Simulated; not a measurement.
CH4NSi: several calculations on one system

Part 1: Relaxation

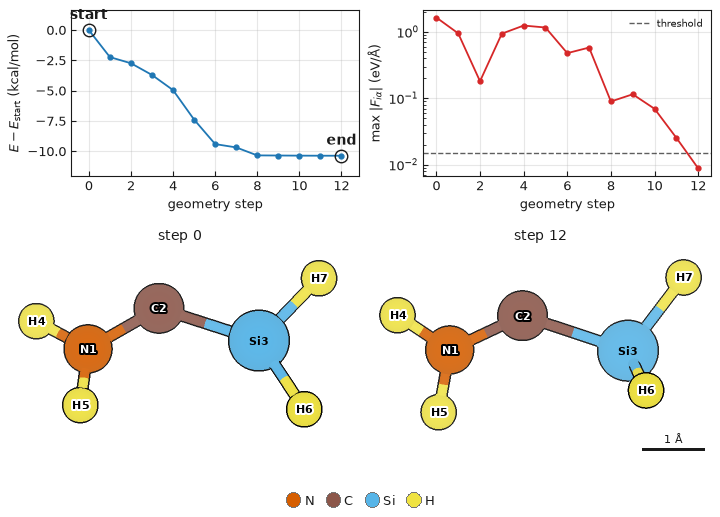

First and last geometry of a relaxation of CH4NSi (multiplicity 2), with the history of the run. A ball-and-stick model, seen at a tilt.

The run was meant to prepare an end point of a later path (torsion) calculation, from a guessed geometry; whether the relaxed structure still is that end point isn't judged here.

These are results of UKS BLYP/def2-SVP, not measurements. (collinear spin; force threshold 0.015 eV/Å; at most 40 steps)

> What do the curves and the structures tell?

It converged. After 12 geometry steps the energy has fallen by 10.4 kcal/mol. The largest force component goes from 1.6 to 0.0088 eV/Å. The atom that moves furthest after the best rigid fit is H6 (0.57 Å). Largest moves by element: H 0.57 Å, Si 0.42 Å, C 0.22 Å, N 0.03 Å. Some distances before and after: Si3–H7 1.456 → 1.508 Å, C2–Si3 1.774 → 1.817 Å, Si3–H6 1.475 → 1.515 Å, N1–C2 1.345 → 1.315 Å. Bond angles that change, for instance: C2–Si3–H6 142.3° → 106.5°, N1–C2–Si3 128.1° → 136.4°, C2–N1–H4 117.6° → 121.0°. Cost: 44 s on 1 thread of Intel(R) Xeon(R) Processor @ 2.70GHz, on a shared host, peak memory 0.16 GiB.

Part 2: Relaxation

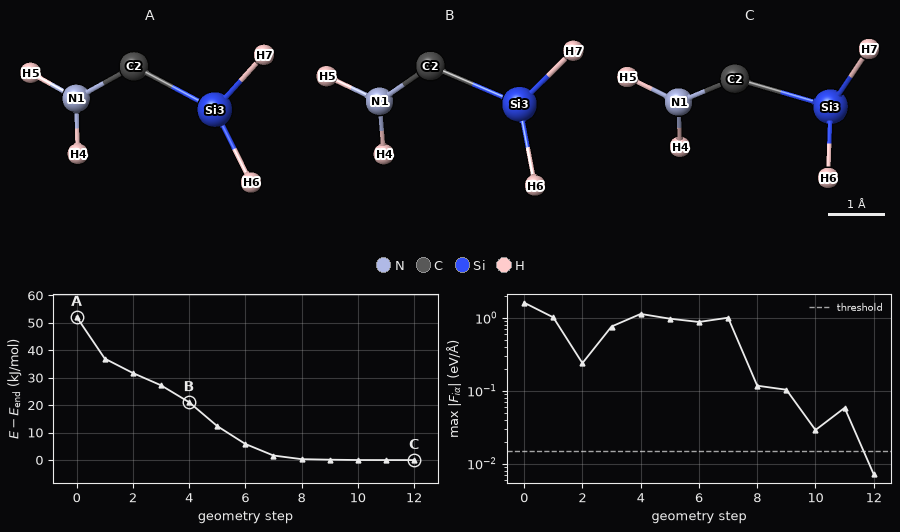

Frames of a relaxation of CH4NSi (multiplicity 2), marked on the history of the run. The picture is a ball-and-stick view, seen at a tilt.

The run was meant to prepare an end point of a later path (torsion) calculation, from a guessed geometry; whether the relaxed structure still is that end point isn't judged here.

Level of theory: UKS BLYP/def2-SVP.

The input:
```yaml
crystal:
  periodic: [false, false, false]
  atoms:
    - { symbol: "N", position_ang: [-1.21754, 0.17287, -0.82274] }
    - { symbol: C, position_ang: [0.06042, -0.22676, -0.6983] }
    - { symbol: Si, position_ang: [1.10782, -0.94991, -1.93437] }
    - { symbol: H, position_ang: [-1.6578, 0.05652, -1.72203] }
    - { symbol: H, position_ang: [-1.80053, 0.58416, -0.10465] }
    - { symbol: H, position_ang: [1.12598, -1.37434, -3.34726] }
    - { symbol: H, position_ang: [2.42696, -1.2369, -1.38794] }
magnetization:
  spin_polarized: true
  initial_magnetization: 1
basis:
  gaussian: { orbitals: def2-SVP }
hamiltonian:
  xc: blyp
relax:
  f_tol: 0.015
  max_steps: 40
```

Launched with:
```bash
dft run input.yaml --threads 1 --pin off --max-ram 2048MiB --backend cpu --events-out ev --progress --plain --runs-dir out
```

**What happens along the run?**

The energy falls by 52.2 kJ/mol in 12 geometry steps. Largest force component: 1.6 eV/Å at the start, 0.0071 eV/Å at the end. The largest move after the best rigid fit is that of H6, 0.55 Å. By element the largest moves are H 0.55 Å, Si 0.41 Å, C 0.24 Å, N 0.08 Å. Near-neighbour distances that change, for instance: Si3–H7 1.456 → 1.508 Å, C2–Si3 1.774 → 1.817 Å, Si3–H6 1.475 → 1.515 Å, N1–C2 1.345 → 1.315 Å. Among the angles between lasting bonds that change: C2–Si3–H6 142.3° → 106.5°, N1–C2–Si3 128.1° → 136.3°, C2–N1–H4 117.6° → 125.2°. From step 0 to 4: H4 moves most (0.38 Å), energy −31.1 kJ/mol. From step 4 to 12: Si3 moves most (0.30 Å), energy −21.1 kJ/mol.

| step | E − E(0), kJ/mol | largest force component, eV/Å |
| --- | --- | --- |
| 0 | 0.00 | 1.6204 |
| 1 | -15.18 | 1.0183 |
| 2 | -20.43 | 0.2394 |
| 3 | -24.91 | 0.7624 |
| 4 | -31.07 | 1.1354 |
| 5 | -39.77 | 0.9766 |
| 6 | -46.29 | 0.8804 |
| 7 | -50.50 | 1.0069 |
| 8 | -51.82 | 0.1173 |
| 9 | -52.02 | 0.1033 |
| 10 | -52.14 | 0.0289 |
| 11 | -52.16 | 0.0583 |
| 12 | -52.16 | 0.0071 |

Part 3: Path

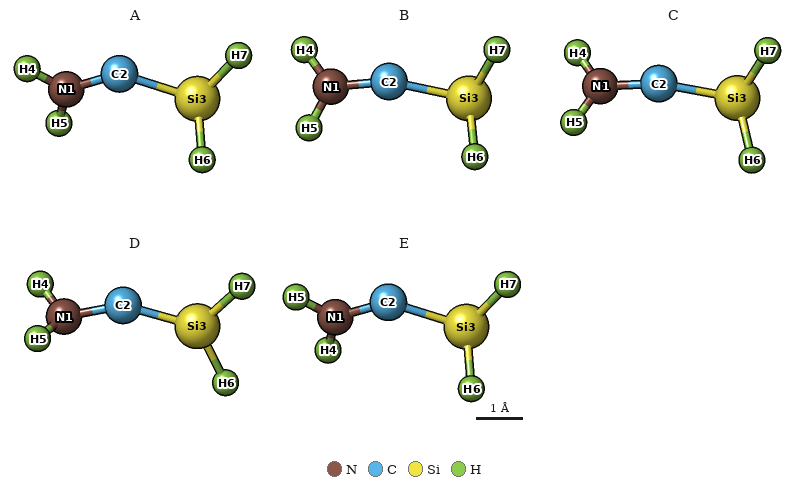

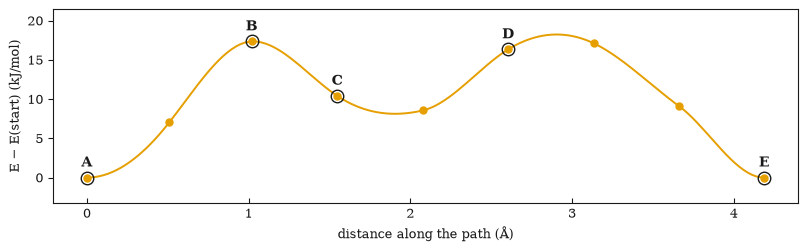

A search for the minimum-energy path of CH₄NSi (multiplicity 2) by the nudged elastic band. Images are numbered from 0 (start) to 8 (end). Frames A to E are images 0, 2, 3, 5, 8. The picture is a ball-and-stick view, seen at a tilt.

The calculation used UKS BLYP/def2-SVP. Settings: 7 movable images; climbing image; force threshold 0.05 eV/Å; iteration limit 60; starting path through a guess of the saddle point.

Q: Read off the barrier and say what moves.

A: The path has more than one stage, and so few images may leave a stage unresolved. No bond forms or breaks between the ends. Among the angles between lasting bonds that change up to the highest image: N1–C2–Si3 136.4° → 157.7°, C2–Si3–H7 109.0° → 103.6°. The barrier is about 17.3 kJ/mol in both directions, with image 2 at the top; the ends have the same energy. The profile has 2 maxima (images 2, 6) with a dip at image 4 (+8.5 kJ/mol), so the process runs in steps. The band converged in 11 iterations. The largest component of the band force went from 42 to 0.042 eV/Å. The climbing image converged on the top of the path. Its vibrational analysis gives one imaginary mode (457i cm⁻¹), as a transition state must have.

The run took 3.9 min on 1 thread of Intel(R) Xeon(R) Processor @ 2.70GHz (shared host), peak memory 0.15 GiB.
